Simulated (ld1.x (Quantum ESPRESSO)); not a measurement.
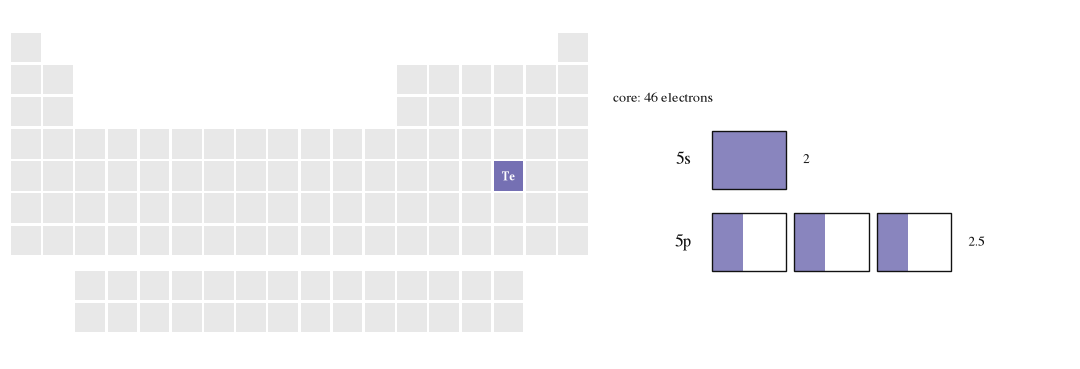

Figure 1. Left, the place of tellurium in the periodic table; right, the valence shells of the reference configuration: a box for each of the 2l + 1 orbitals, shaded by the share of the shell that is filled, with the electron count at the right.

# Pseudopotential generation for Te

- system: tellurium (Te, Z = 52), core [Kr] 4d10, reference valence 5s2 5p2.5 (an ion of charge +1.5), valence charge 6.
- method: ultrasoft potential, LDA (PZ), fully relativistic, made with ld1.x (Quantum ESPRESSO) 7.5

**The input**
```
 &input
   title='Te', zed=52., rel=2, dft='PZ', iswitch=3,
   config='[Kr] 4d10 5s2 5p2.5', rel_dist='average',
   nld=3, rlderiv=2.50, eminld=-4.0, emaxld=5.0, deld=0.02
 /
 &inputp
   pseudotype=3, tm=.true., lloc=-2, rcloc=2.10,
   nlcc=.true., new_core_ps=.true., rcore=0.80,
   which_augfun='PSQ', rmatch_augfun_nc=.true.,
   file_pseudopw='Te.UPF', file_wfcaegen='ae.wfc', file_wfcncgen='nc.wfc', file_beta='beta', file_chi='chi', file_wfcusgen='us.wfc'
 /
4
5S  1  0   2.00   0.00  1.45  1.50  0.0
5S  1  0   0.00   2.75  1.45  1.50  0.0
5P  2  1   2.50   0.00  1.85  2.30  0.0
5P  2  1   0.00  -0.65  1.85  2.30  0.0
 &test
   configts(1)='5s2 5p2.5'
 /
```

Hardware: 1 CPU thread, shared host.

Run as:
```bash
ld1.x < Te.in > Te.out
```

**The program's output**
```
     Program LD1 v.7.5
     --------------------------- All-electron run ----------------------------

     Te
     dirac relativistic calculation

     atomic number is 52.00
     dft =PZ   lsd =0 sic =0 latt =0  beta=0.20 tr2=1.0E-14
     Exchange-correlation= PZ
                           (   1   1   0   0   0   0   0)
     mesh =1245 r(mesh) =  99.36066 a.u. xmin = -7.00 dx = 0.01250
     1 Ry =  13.60569312 eV, c = 137.03599908

     n l j   nl                  e(Ry)          e(Ha)          e(eV)
     Spin orbit split results
     1 0 0.5 1S 1( 2.00)     -2321.4841     -1160.7421    -31585.4009
     2 0 0.5 2S 1( 2.00)      -356.8425      -178.4212     -4855.0891
     2 1 0.5 2P 1( 2.00)      -334.5725      -167.2862     -4552.0906
     2 1 1.5 2P 1( 4.00)      -314.4255      -157.2128     -4277.9771
     3 0 0.5 3S 1( 2.00)       -71.8146       -35.9073      -977.0873
     3 1 0.5 3P 1( 2.00)       -62.6430       -31.3215      -852.3015
     3 1 1.5 3P 1( 4.00)       -58.8892       -29.4446      -801.2283
     4 0 0.5 4S 1( 2.00)       -13.0819        -6.5410      -177.9884
     4 1 0.5 4P 1( 2.00)        -9.9251        -4.9626      -135.0383
     4 1 1.5 4P 1( 4.00)        -9.2042        -4.6021      -125.2302
     3 2 1.5 3D 1( 4.00)       -42.6489       -21.3245      -580.2679
     3 2 2.5 3D 1( 6.00)       -41.8630       -20.9315      -569.5757
     4 2 1.5 4D 1( 4.00)        -4.1612        -2.0806       -56.6161
     4 2 2.5 4D 1( 6.00)        -4.0523        -2.0262       -55.1344
     5 0 0.5 5S 1( 2.00)        -2.0788        -1.0394       -28.2832
     5 1 0.5 5P 1( 0.83)        -1.3857        -0.6928       -18.8528
     5 1 1.5 5P 1( 1.67)        -1.3099        -0.6550       -17.8226
     Averaged results
     1 0     1S 1( 2.00)     -2321.4841     -1160.7421    -31585.4009
     2 0     2S 1( 2.00)      -356.8425      -178.4212     -4855.0891
     2 1     2P 1( 6.00)      -321.1412      -160.5706     -4369.3483
     3 0     3S 1( 2.00)       -71.8146       -35.9073      -977.0873
     3 1     3P 1( 6.00)       -60.1405       -30.0702      -818.2527
     4 0     4S 1( 2.00)       -13.0819        -6.5410      -177.9884
     4 1     4P 1( 6.00)        -9.4445        -4.7223      -128.4995
     3 2     3D 1(10.00)       -42.1774       -21.0887      -573.8525
     4 2     4D 1(10.00)        -4.0959        -2.0479       -55.7271
     5 0     5S 1( 2.00)        -2.0788        -1.0394       -28.2832
     5 1     5P 1( 2.50)        -1.3352        -0.6676       -18.1660

     final scf error:  3.3E-15 reached in  28 iterations

     Etot =  -13581.013367 Ry,   -6790.506684 Ha, -184779.100173 eV

     Ekin =   14359.703472 Ry,    7179.851736 Ha,  195373.718781 eV
     Encl =  -32951.767580 Ry,  -16475.883790 Ha, -448331.637550 eV
     Eh   =    5350.901692 Ry,    2675.450846 Ha,   72802.726352 eV
     Exc  =    -339.850952 Ry,    -169.925476 Ha,   -4623.907756 eV

     normalization and overlap integrals

     s(1S/1S) =  1.000000  <r> =   0.0278  <r2> =    0.0010  r(max) =   0.0181
     s(2S/2S) =  1.000000  <r> =   0.1195  <r2> =    0.0169  r(max) =   0.1014
     s(2P/2P) =  1.000000  <r> =   0.1009  <r2> =    0.0125  r(max) =   0.0780
     s(2P/2P) =  1.000000  <r> =   0.1064  <r2> =    0.0138  r(max) =   0.0830
     s(3S/3S) =  1.000000  <r> =   0.3223  <r2> =    0.1189  r(max) =   0.2934
     s(3P/3P) =  1.000000  <r> =   0.3126  <r2> =    0.1136  r(max) =   0.2791
     s(3P/3P) =  1.000000  <r> =   0.3240  <r2> =    0.1218  r(max) =   0.2897
     s(4S/4S) =  1.000000  <r> =   0.7645  <r2> =    0.6613  r(max) =   0.7038
     s(4P/4P) =  1.000000  <r> =   0.8012  <r2> =    0.7329  r(max) =   0.7216
     s(4P/4P) =  1.000000  <r> =   0.8304  <r2> =    0.7871  r(max) =   0.7492
     s(3D/3D) =  1.000000  <r> =   0.2949  <r2> =    0.1031  r(max) =   0.2372
     s(3D/3D) =  1.000000  <r> =   0.2985  <r2> =    0.1055  r(max) =   0.2402
     s(4D/4D) =  1.000000  <r> =   0.9635  <r2> =    1.0911  r(max) =   0.8076
     s(4D/4D) =  1.000000  <r> =   0.9758  <r2> =    1.1192  r(max) =   0.8177
     s(5S/5S) =  1.000000  <r> =   1.9975  <r2> =    4.4977  r(max) =   1.7529
     s(5P/5P) =  1.000000  <r> =   2.3375  <r2> =    6.2011  r(max) =   2.0112
     s(5P/5P) =  1.000000  <r> =   2.4269  <r2> =    6.6797  r(max) =   2.0881

     ------------------------ End of All-electron run ------------------------

     --------------------- Generating US pseudopotential ---------------------

      Generating local potential from pseudized AE potential:
      Matching radius rcloc =   2.1000
      Enforcing V''(0)=0 (lloc=-2)

      Local pseudo, rcloc= 2.114 Estimated cut-off energy=     6.99 Ry

      Computing core charge for nlcc:

       r > 0.81 : true rho core
      Core charge pseudized with two Bessel functions
      Integrated core pseudo-charge :  22.20

     Fully relativistic calculation: |psi|^2

     Wfc 5S LC norm =  0.99988841 SC norm =  0.00010926 missing  0.00000233

     Wfc 5P LC norm =  0.99991902 SC norm =  0.00008044 missing  0.00000055

     Wfc 5P LC norm =  0.99992460 SC norm =  0.00006998 missing  0.00000541
      Wfc-us  5S rcutus= 1.490  Estimated cut-off energy=    53.73 Ry
      Wfc-us  5S rcutus= 1.490  Estimated cut-off energy=    24.15 Ry
      Wfc-us  5P rcutus= 2.279  Estimated cut-off energy=    14.85 Ry
      Wfc-us  5P rcutus= 2.279  Estimated cut-off energy=    14.72 Ry
      Wfc-us  5P rcutus= 2.279  Estimated cut-off energy=    16.47 Ry
      Wfc-us  5P rcutus= 2.279  Estimated cut-off energy=    16.01 Ry

     Q pseudized with Bessel functions
     Expected ecutrho=      95.5694 due to l1=  0   l2=  1

       Warning: n=1, l=0 expected 0 nodes, found 1
       Setting wfc to zero for this iteration
       (This warning will only be printed once per wavefunction)

 %%%%%%%%%%%%%%%%%%%%%%%%%%%%%%%%%%%%%%%%%%%%%%%%%%%%%%%%%%%%%%%%%%%%%%%%%%%%%%
     Error in routine chargeps (1):
     negative rho
 %%%%%%%%%%%%%%%%%%%%%%%%%%%%%%%%%%%%%%%%%%%%%%%%%%%%%%%%%%%%%%%%%%%%%%%%%%%%%%

     stopping ...
```

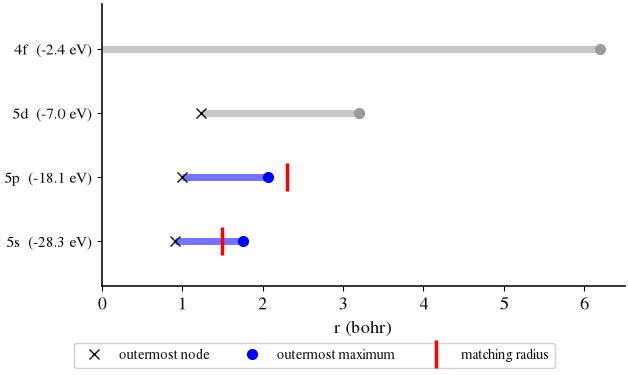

Figure 2. Outer shells of the all-electron reference atom: each bar runs from the outermost node (or the nucleus) to the outermost maximum of u(r); the tick is the radius chosen for the pseudo-wave. Shells without a tick have no pseudo-wave of their own. Levels, nodes and maxima are from ld1.x, scalar-relativistic.

- Radii against the shells: 5s: 1.50 bohr, between node and maximum; 5p: 2.30 bohr, outside the maximum.

**What the run reported**

- outcome: ended with an error

**Diagnosis**

The generator stopped with the message “chargeps: negative rho”. In words: the spherical valence density built from the smooth waves and the augmentation charge turned negative at some radius.

Timing: the run behind this lasted 0.12 s of wall time on one thread (processor not recorded).
